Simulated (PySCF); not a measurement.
# C₄H₃F₃Se: a tour of settings

Aim: see how C₄H₃F₃Se (`CC(=[Se])C(F)=C(F)F`) answers to the choice of functional, basis, grid and SCF options.

Programs: PySCF 2.14.0, with density-fitted response routines of our own. Each step states its level of theory. These are calculated values for one molecule in the gas phase, unless marked as measured. Atoms are numbered from 0 throughout.

## 1. The molecule as given

11 atoms, charge 0, multiplicity 1; geometry from: GFN2-xTB.

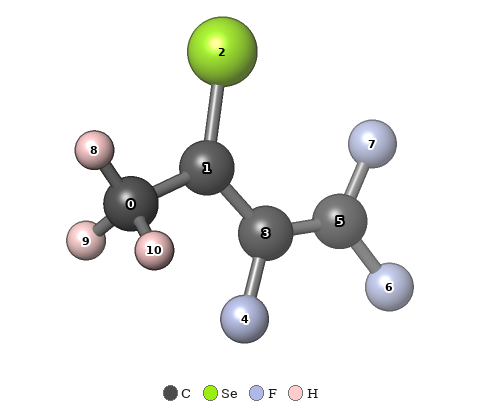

The starting geometry (carbon dark grey, selenium green, fluorine light blue, hydrogen pink), atoms numbered; sticks join atoms by distance.

## 2. NMR shieldings: PBE0/pcSseg-1

Job settings and geometry (Å):

```
{"job": {"kind": "nmr", "xc": "PBE0", "basis": "pcSseg-1"}, "charge": 0, "multiplicity": 1}
C     -1.699684    -0.235158     0.365768
C     -0.501122     0.388599    -0.263311
Se    -0.629860     1.767592    -1.379188
C      0.756873    -0.211526     0.084274
F      0.696706    -1.270301     0.924305
C      1.997380     0.136713    -0.305786
F      3.092010    -0.486292     0.086417
F      2.286214     1.132268    -1.113948
H     -2.590155     0.345404     0.144213
H     -1.832058    -1.249919    -0.014314
H     -1.570880    -0.314710     1.445607
```

With the program's defaults for keys left out, this is: GIAO PBE0/pcSseg-1 NMR shielding, non-relativistic, gas phase.

The run is started by

```bash
$ OMP_NUM_THREADS=1 python probes_run.py task.json out
```

One launch serves the whole session: the jobs run in the order shown.

Output:

```text
coarse grid: 51368 points
cycle   1  E = -2854.0337825363  dE =  3.663e-01  |g| = 1.041e+00  |ddm| = 3.395e+00
cycle   2  E = -2853.6130046817  dE =  4.208e-01  |g| = 1.625e+00  |ddm| = 2.194e+00
cycle   3  E = -2854.1785300122  dE = -5.655e-01  |g| = 3.523e-01  |ddm| = 1.796e+00
cycle   4  E = -2854.1967132849  dE = -1.818e-02  |g| = 1.760e-01  |ddm| = 5.319e-01
cycle   5  E = -2854.2033524773  dE = -6.639e-03  |g| = 6.809e-02  |ddm| = 2.624e-01
cycle   6  E = -2854.2045626254  dE = -1.210e-03  |g| = 1.496e-02  |ddm| = 7.403e-02
cycle   7  E = -2854.2046046205  dE = -4.200e-05  |g| = 5.691e-03  |ddm| = 1.736e-02
cycle   8  E = -2854.2046126601  dE = -8.040e-06  |g| = 9.991e-04  |ddm| = 5.773e-03
final grid: 108840 points
cycle   9  E = -2854.2046425220  dE =  1.504e-07  |g| = 1.403e-03  |ddm| = 2.970e-03
cycle  10  E = -2854.2046414575  dE =  1.065e-06  |g| = 2.500e-03  |ddm| = 4.432e-03
cycle  11  E = -2854.2046429371  dE = -1.480e-06  |g| = 4.163e-04  |ddm| = 3.085e-03
cycle  12  E = -2854.2046429807  dE = -4.357e-08  |g| = 5.642e-05  |ddm| = 4.209e-04
cycle  13  E = -2854.2046429815  dE = -8.131e-10  |g| = 1.942e-05  |ddm| = 7.491e-05
converged SCF energy = -2854.2046429815

GIAO shielding tensors (ppm)
atom      isotropic    diamagn.    paramagn.     s11        s22        s33       span
  0 C      142.622     245.604    -102.982    115.793    132.601    179.473     63.680
  1 C      -74.741     260.348    -335.089   -265.471   -105.195    146.444    411.914
  2 Se    -768.842    2997.073   -3765.914  -4190.020     47.220   1836.275   6026.294
  3 C       42.980     249.533    -206.553     12.953     34.567     81.420     68.467
  4 F      340.641     473.861    -133.220    288.242    363.381    370.299     82.057
  5 C       13.546     249.776    -236.230    -39.773     25.466     54.945     94.718
  6 F      246.612     469.640    -223.029    224.529    242.900    272.406     47.877
  7 F      275.699     473.388    -197.689    192.015    248.976    386.105    194.090
  8 H       28.035      28.842      -0.807     23.669     28.922     31.515      7.846
  9 H       28.472      28.061       0.412     24.860     27.564     32.993      8.133
 10 H       28.230      28.430      -0.200     24.133     28.306     32.251      8.118
```

Wall time 25 s (1 thread of Arm Neoverse V2, shared host); peak memory 0.81 GiB.

The references, computed at this level on geometries of the same kind, shield at (ppm): ¹H TMS 31.72, ¹³C TMS 186.9, ¹⁹F CFCl3 170.9, ⁷⁷Se Me2Se 1758. Their shielding less the atom's gives the shift. The references are single molecules in the gas phase, so shifts against H2O, NH3, PH3, H3PO4 or CFCl3 are not on the usual liquid scales and can be off by tens of ppm. Atoms listed in one row are averaged.

| atoms | environment | σ (ppm) | δ (ppm) |
| --- | --- | --- | --- |
| C1 | carbon double-bonded to a heavier main-group atom | -74.7 | 261.7 |
| C5 | fully substituted alkene carbon | 13.5 | 173.4 |
| C3 | fully substituted alkene carbon | 43.0 | 143.9 |
| C0 | methyl carbon | 142.6 | 44.3 |
| H8, H9, H10 | hydrogen on a methyl carbon | 28.25 | 3.47 |
| Se2 | selenium bonded to C | -769 | 2527 |
| F6 | vinylic fluorine | 246.6 | -75.7 |
| F7 | vinylic fluorine | 275.7 | -104.8 |
| F4 | vinylic fluorine | 340.6 | -169.7 |

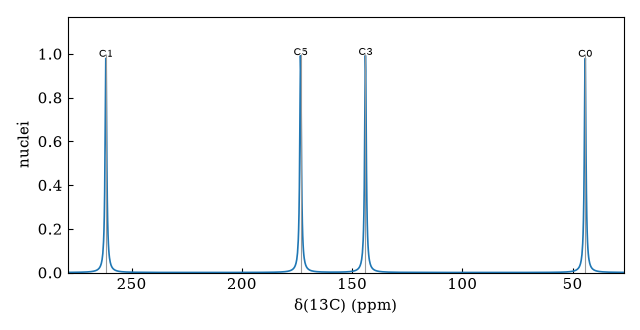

¹³C lines at the computed shifts, without couplings. Lines are broadened to a width of 0.87 ppm (Lorentzian).

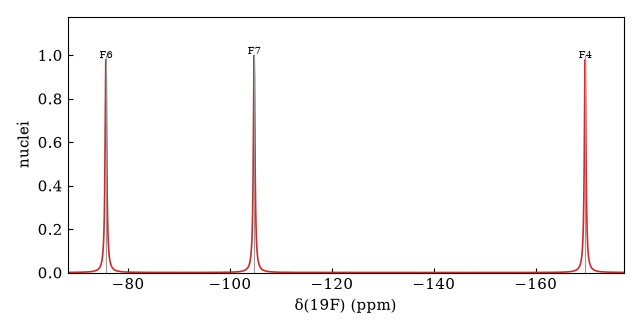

¹⁹F lines at the computed shifts, without couplings. Lines are broadened to a width of 0.38 ppm (Lorentzian).

The run also stored atomic charges by several schemes (e):

| atoms | Mulliken | IAO | Hirshfeld | ESP fit |
| --- | --- | --- | --- | --- |
| C0 | -0.13 | -0.43 | -0.13 | -0.31 |
| C1 | -0.46 | -0.10 | 0.00 | -0.06 |
| Se2 | 0.00 | -0.05 | -0.10 | -0.12 |
| C3 | 0.23 | 0.17 | 0.03 | 0.16 |
| F4 | -0.27 | -0.27 | -0.07 | -0.18 |
| C5 | 0.61 | 0.57 | 0.19 | 0.34 |
| F6 | -0.22 | -0.21 | -0.05 | -0.10 |
| F7 | -0.19 | -0.20 | -0.03 | -0.13 |

ESP fit charges:

| atom | value (e) |
| --- | --- |
| C0 | -0.31 |
| C1 | -0.06 |
| Se2 | -0.12 |
| C3 | 0.16 |
| F4 | -0.18 |
| C5 | 0.34 |
| F6 | -0.10 |
| F7 | -0.13 |
| H8 | 0.08 |
| H9 | 0.16 |
| H10 | 0.16 |

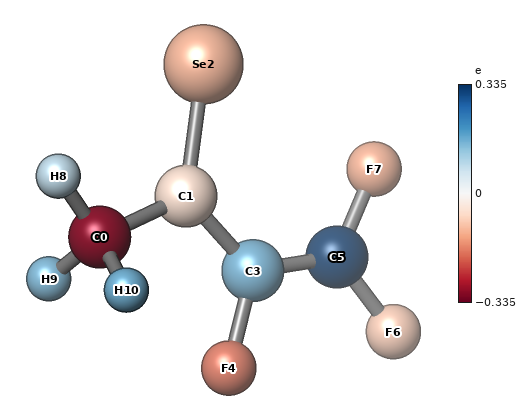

ESP fit charges, as colours on the atoms.

Mayer bond orders: C0–C1 1.04, C1–Se2 1.75, C1–C3 1.03, C3–F4 0.96, C3–C5 1.61, C5–F6 1.03, C5–F7 1.07.

The fields below are evaluated on a grid from the run's orbitals.

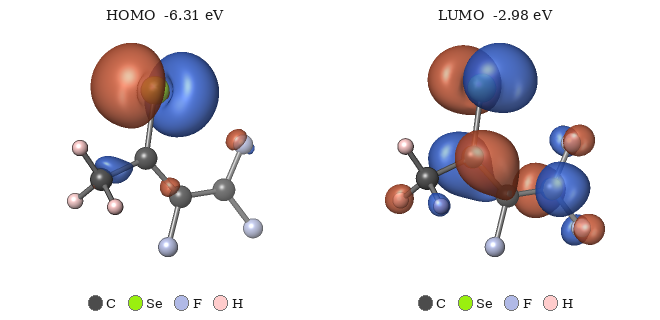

PBE0/pcSseg-1 orbitals near the gap, drawn at the value that encloses 70 % of each; the two colours are the two signs.

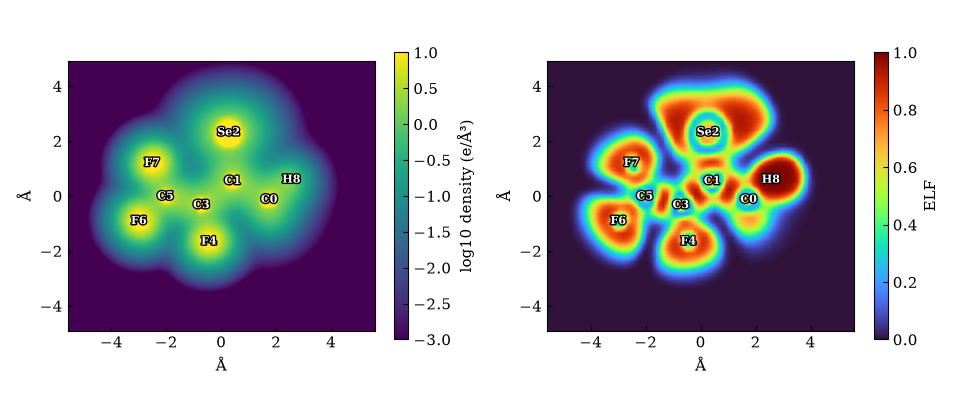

Density (left) and ELF (right) in a plane through or near 9 of the atoms.

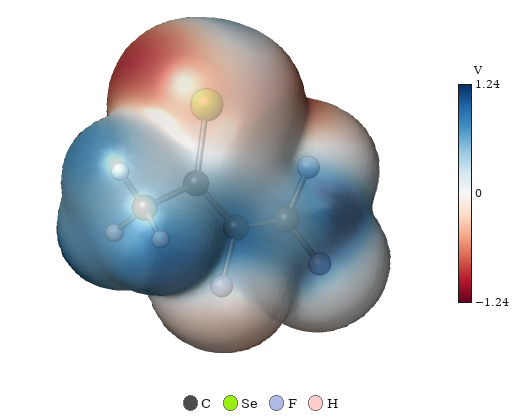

Electrostatic potential on the surface of density 0.002 e/bohr³; red is low, blue high. It runs from -0.86 V near Se2 to 1.24 V near C5.

## 3. TDDFT and polarisability: PBE0/def2-SVPD

The job, as its differences from that of step 2:

```diff
@@ -1,2 +1,2 @@
-{"job": {"kind": "nmr", "xc": "PBE0", "basis": "pcSseg-1"}, "charge": 0, "multiplicity": 1}
+{"job": {"kind": "uv", "xc": "PBE0", "basis": "def2-SVPD", "nstates": 6, "ntriplets": 2}, "charge": 0, "multiplicity": 1}
 C     -1.699684    -0.235158     0.365768
```

Method: TDDFT PBE0/def2-SVPD, vertical, gas phase, core orbitals frozen in the response.

Output:

```text
coarse grid: 51368 points
cycle   1  E = -2853.7338981011  dE =  4.380e-01  |g| = 8.190e-01  |ddm| = 5.593e+00
cycle   2  E = -2853.2731049843  dE =  4.608e-01  |g| = 1.585e+00  |ddm| = 3.404e+00
cycle   3  E = -2853.8874867149  dE = -6.144e-01  |g| = 1.935e-01  |ddm| = 2.623e+00
cycle   4  E = -2853.8905264902  dE = -3.040e-03  |g| = 1.456e-01  |ddm| = 4.834e-01
cycle   5  E = -2853.8961832513  dE = -5.657e-03  |g| = 4.033e-02  |ddm| = 2.690e-01
cycle   6  E = -2853.8965902740  dE = -4.070e-04  |g| = 1.077e-02  |ddm| = 7.193e-02
cycle   7  E = -2853.8966137835  dE = -2.351e-05  |g| = 3.708e-03  |ddm| = 1.784e-02
cycle   8  E = -2853.8966174739  dE = -3.690e-06  |g| = 9.332e-04  |ddm| = 7.017e-03
final grid: 108840 points
cycle   9  E = -2853.8966325918  dE =  1.896e-07  |g| = 1.320e-03  |ddm| = 6.643e-03
cycle  10  E = -2853.8966314647  dE =  1.127e-06  |g| = 2.405e-03  |ddm| = 5.511e-03
cycle  11  E = -2853.8966330179  dE = -1.553e-06  |g| = 4.084e-04  |ddm| = 3.857e-03
cycle  12  E = -2853.8966330598  dE = -4.189e-08  |g| = 5.033e-05  |ddm| = 6.740e-04
cycle  13  E = -2853.8966330605  dE = -6.758e-10  |g| = 1.569e-05  |ddm| = 9.555e-05
converged SCF energy = -2853.8966330605

Static polarisability (au): isotropic 85.051, principal 53.876 90.331 110.946

Singlet excitations
state   eV       nm        f      main configurations
  1   1.7494    708.7   0.00002   H->L 1.00
  2   3.9715    312.2   0.23649   H-1->L 0.96
  3   5.3936    229.9   0.00148   H->L+1 0.72, H-2->L 0.24
  4   5.5495    223.4   0.09785   H-2->L 0.67, H->L+1 0.22
  5   5.7595    215.3   0.00256   H-3->L 0.95
  6   5.8498    211.9   0.07598   H->L+2 0.93

Triplet excitations (Tamm-Dancoff, eV): 1.3427 1.8759
```

It took 33 s on 1 thread of Arm Neoverse V2, shared host; peak memory 0.92 GiB.

The orbitals next to the gap, with their largest atomic shares:

| orbital | eV | atoms |
| --- | --- | --- |
| HOMO−3 | -10.39 | Se2 47 %, C1 23 %, C0 12 % |
| HOMO−2 | -9.36 | C1 22 %, C3 22 %, F4 12 % |
| HOMO−1 | -7.28 | Se2 41 %, C5 15 %, C1 15 % |
| HOMO | -6.36 | Se2 76 %, C1 11 % |
| LUMO | -3.08 | Se2 34 %, C1 28 %, C5 15 % |
| LUMO+1 | 0.12 | Se2 22 %, C3 18 %, C5 17 % |
| LUMO+2 | 0.73 | Se2 64 %, F7 8 %, C1 7 % |

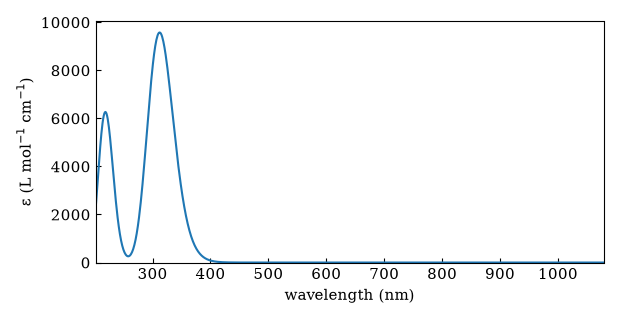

Absorption spectrum: each of the 6 states is a Gaussian band of 0.4 eV half-width at 1/e. Beyond the last state computed it falls off for lack of states.

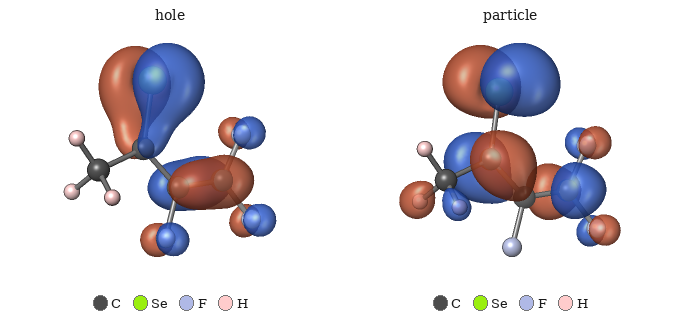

Leading natural transition orbitals of singlet state 2: the electron leaves the hole (left) for the particle orbital (right).

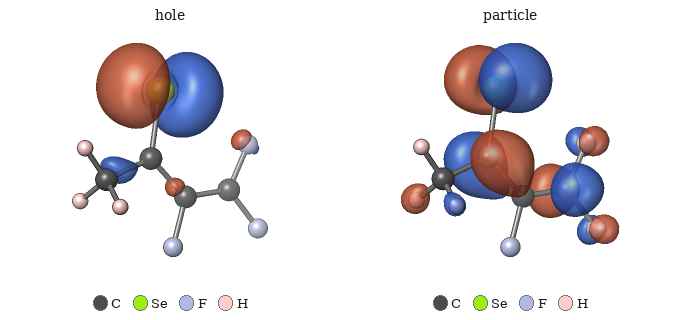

Leading natural transition orbitals of singlet state 1: the electron leaves the hole (left) for the particle orbital (right).

Further results of this job:

| property | computed |
| --- | --- |
| dipole moment (D) | 1.52 |
| polarisability (Å³) | 12.60 |
| HOMO–LUMO gap (eV) | 3.27 |
| −ε(HOMO) (eV) | 6.36 |

## 4. Excited states and response: BLYP/pcseg-1

The job, as its differences from that of step 3:

```diff
@@ -1,2 +1,2 @@
-{"job": {"kind": "uv", "xc": "PBE0", "basis": "def2-SVPD", "nstates": 6, "ntriplets": 2}, "charge": 0, "multiplicity": 1}
+{"job": {"kind": "uv", "xc": "BLYP", "basis": "pcseg-1", "nstates": 25, "ntriplets": 2, "tda": true, "scf": {"conv": 1e-11}, "grid": 3}, "charge": 0, "multiplicity": 1}
 C     -1.699684    -0.235158     0.365768
```

Level: TDA BLYP/pcseg-1, vertical, gas phase, core orbitals frozen in the response.

Output:

```text
final grid: 149112 points
cycle   1  E = -2854.7104329253  dE =  2.827e-01  |g| = 7.978e-01  |ddm| = 3.820e+00
cycle   2  E = -2853.1718822603  dE =  1.539e+00  |g| = 2.272e+00  |ddm| = 3.654e+00
cycle   3  E = -2854.7766475343  dE = -1.605e+00  |g| = 5.319e-01  |ddm| = 3.417e+00
cycle   4  E = -2854.8198242184  dE = -4.318e-02  |g| = 3.394e-01  |ddm| = 1.271e+00
cycle   5  E = -2854.8533191044  dE = -3.349e-02  |g| = 1.872e-01  |ddm| = 6.725e-01
cycle   6  E = -2854.8630010496  dE = -9.682e-03  |g| = 3.240e-02  |ddm| = 1.935e-01
cycle   7  E = -2854.8631898448  dE = -1.888e-04  |g| = 2.685e-02  |ddm| = 8.065e-02
cycle   8  E = -2854.8633756942  dE = -1.858e-04  |g| = 5.344e-03  |ddm| = 3.304e-02
cycle   9  E = -2854.8633822725  dE = -6.578e-06  |g| = 1.849e-03  |ddm| = 8.152e-03
cycle  10  E = -2854.8633830151  dE = -7.426e-07  |g| = 4.371e-04  |ddm| = 2.735e-03
cycle  11  E = -2854.8633830549  dE = -3.981e-08  |g| = 1.661e-04  |ddm| = 6.657e-04
cycle  12  E = -2854.8633830599  dE = -4.955e-09  |g| = 5.023e-05  |ddm| = 1.808e-04
cycle  13  E = -2854.8633830603  dE = -4.793e-10  |g| = 1.599e-05  |ddm| = 5.771e-05
cycle  14  E = -2854.8633830603  dE = -9.095e-12  |g| = 1.270e-05  |ddm| = 2.569e-05
cycle  15  E = -2854.8633830604  dE = -4.911e-11  |g| = 4.323e-06  |ddm| = 1.400e-05
cycle  16  E = -2854.8633830604  dE =  1.546e-11  |g| = 3.018e-06  |ddm| = 9.226e-06
cycle  17  E = -2854.8633830604  dE = -1.683e-11  |g| = 2.445e-06  |ddm| = 5.018e-06
cycle  18  E = -2854.8633830604  dE =  1.091e-11  |g| = 5.267e-07  |ddm| = 3.063e-06
cycle  19  E = -2854.8633830604  dE = -2.274e-12  |g| = 1.459e-07  |ddm| = 6.412e-07
converged SCF energy = -2854.8633830604

Static polarisability (au): isotropic 72.168, principal 38.083 80.272 98.149

Singlet excitations
state   eV       nm        f      main configurations
  1   1.6161    767.2   0.00000   H->L 1.00
  2   4.4014    281.7   0.31063   H-1->L 0.75, H->L+2 0.11
  3   4.9479    250.6   0.00253   H->L+1 0.96
  4   5.0013    247.9   0.03150   H-2->L 0.47, H->L+2 0.43
  5   5.3623    231.2   0.15078   H->L+2 0.43, H-2->L 0.24, H-1->L 0.15
  6   5.5061    225.2   0.00412   H-3->L 0.98
  7   6.1138    202.8   0.03553   H->L+4 0.56, H->L+3 0.41
  8   6.1871    200.4   0.00143   H-1->L+2 0.93
  9   6.4616    191.9   0.06608   H->L+3 0.54, H->L+4 0.40
 10   6.5042    190.6   0.00030   H-4->L 0.93
 11   6.6496    186.5   0.00253   H-5->L 0.93
 12   6.8788    180.2   0.02638   H->L+5 0.95
 13   7.1553    173.3   0.02877   H-1->L+3 0.56, H-1->L+4 0.34
 14   7.2514    171.0   0.34828   H-1->L+1 0.43, H-6->L 0.11, H-2->L+1 0.09
 15   7.2717    170.5   0.00090   H-1->L+4 0.57, H-1->L+3 0.31, H-7->L 0.10
 16   7.3185    169.4   0.00276   H-7->L 0.86
 17   7.3866    167.9   0.02143   H-6->L 0.55, H->L+6 0.35
 18   7.4093    167.3   0.01094   H->L+6 0.62, H-6->L 0.24
 19   7.5911    163.3   0.02250   H->L+7 0.96
 20   7.9300    156.3   0.00040   H-2->L+2 0.92
 21   8.1511    152.1   0.00190   H-9->L 0.62, H-1->L+5 0.37
 22   8.1680    151.8   0.00349   H-1->L+5 0.60, H-9->L 0.38
 23   8.3290    148.9   0.01744   H-8->L 0.94
 24   8.4489    146.7   0.01068   H-1->L+6 0.76, H-10->L 0.16
 25   8.5269    145.4   0.01814   H-11->L 0.81, H-10->L 0.09

Triplet excitations (Tamm-Dancoff, eV): 1.2171 2.0233
```

It took 29 s on 1 thread of Arm Neoverse V2, shared host; peak memory 0.51 GiB.

Key values: HOMO -4.83 eV, LUMO -3.43 eV; lowest singlet 1.62 eV.

(Continued in part 2 of 2.)
